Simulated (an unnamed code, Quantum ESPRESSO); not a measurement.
# antimonene, 3 layers, AB stacking: the dipole at a withheld member of a series

How the rows were computed: Quantum ESPRESSO 7.5, PBE, GBRV ultrasoft. Cell and atoms are relaxed without a field with a D3(BJ) correction and then held. Sawtooth field with dipole correction, 17 Å of vacuum in the starting cell, Fermi-Dirac smearing of 0.002 Ry; bands along a path at each field. The series steps the field along the normal.

| field along the normal | dipole (e Å) |
| --- | --- |
| 0 V/Å | −0.001 |
| 0.05 V/Å | 0.054 |
| 0.1 V/Å | 0.109 |
| 0.2 V/Å | 0.219 |
| 0.3 V/Å | 0.329 |

To predict: What is the dipole at 0.4 V/Å?

**Fit.** The rows at 0.2 V/Å and 0.3 V/Å give a slope of (0.329 − (0.219))/(0.3 − (0.2)) = 1.1, so a straight line gives 0.439 e Å. A parabola through these and the row at 0.1 V/Å gives 0.439 e Å.

What the calculation gave: 0.439 e Å. The line misses by 0.000 and the parabola by 0.000 e Å. Both misses are under 5 % of the step from the nearer row.

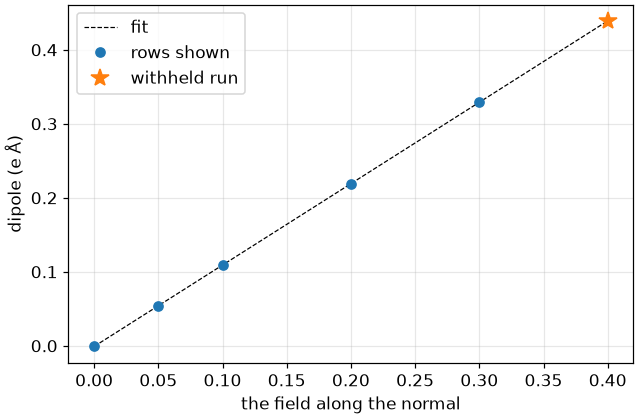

The rows shown, the fit and the withheld run.

Caveats: Ions are held; semilocal gaps are too small; in strong fields empty levels can belong to the vacuum; one stacking. Members without a usable value, or on the other side of zero field or charge, are not listed.

Measured cost of this study's runs, whether or not they are used above (PBE, Sb, 6 atoms), all on 4 MPI ranks of Arm Neoverse V1, shared host:

| program | run | k-mesh | cutoff | runs | wall time |
| --- | --- | --- | --- | --- | --- |
| Quantum ESPRESSO's pw.x | SCF | 6×6×1 | 40 Ry | 11 | 92 s to 2.3 min each |
| Quantum ESPRESSO's pp.x | post-processing | – | – | 11 | 1 s each |
| Quantum ESPRESSO's pw.x | bands at fixed density | – | 40 Ry | 11 | 57 to 63 s each |

Each time is that of one step. Some steps read the files of earlier runs, which need not all be listed here.
